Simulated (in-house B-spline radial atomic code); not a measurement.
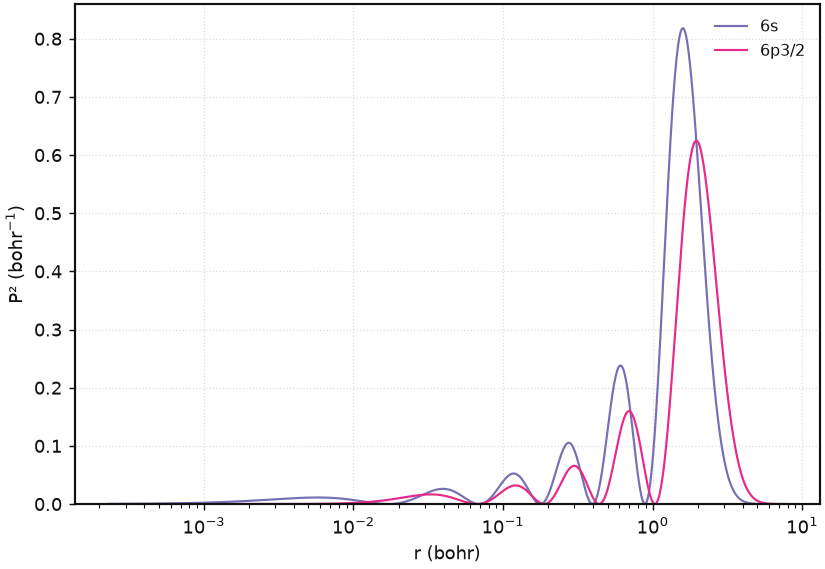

System: the francium ion Fr²⁺, configuration [Xe] 4f14 5d10 6s1 6p6. Theory: Dirac-Hartree-Fock, average of configuration, Fermi nucleus, basis-set limit (computed with an in-house B-spline radial code).

```
Z = 87
electrons = 85.0
configuration = 1s2 2s2 2p6 3s2 3p6 3d10 4s2 4p6 4d10 4f14 5s2 5p6 5d10 6s1 6p6
hamiltonian = dirac
method = hf
spin_polarised = False
nucleus = fermi
rms_radius = 5.6951
mass_number = 223
atomic_mass = 223.019734241
speed_of_light = 137.035999084
```

The plot shows the radial probability densities P² (large components) of 6s and 6p3/2.

> Read the plot.

6s: outer maximum at 1.59 bohr, ⟨r⟩ = 1.76 bohr, 5 nodes, eigenvalue −53.8 eV; 6p3/2: outer maximum at 1.96 bohr, ⟨r⟩ = 2.22 bohr, 4 nodes, eigenvalue −29.9 eV.

Run time: the calculation behind this took 1.7 s on one thread (processor not recorded).
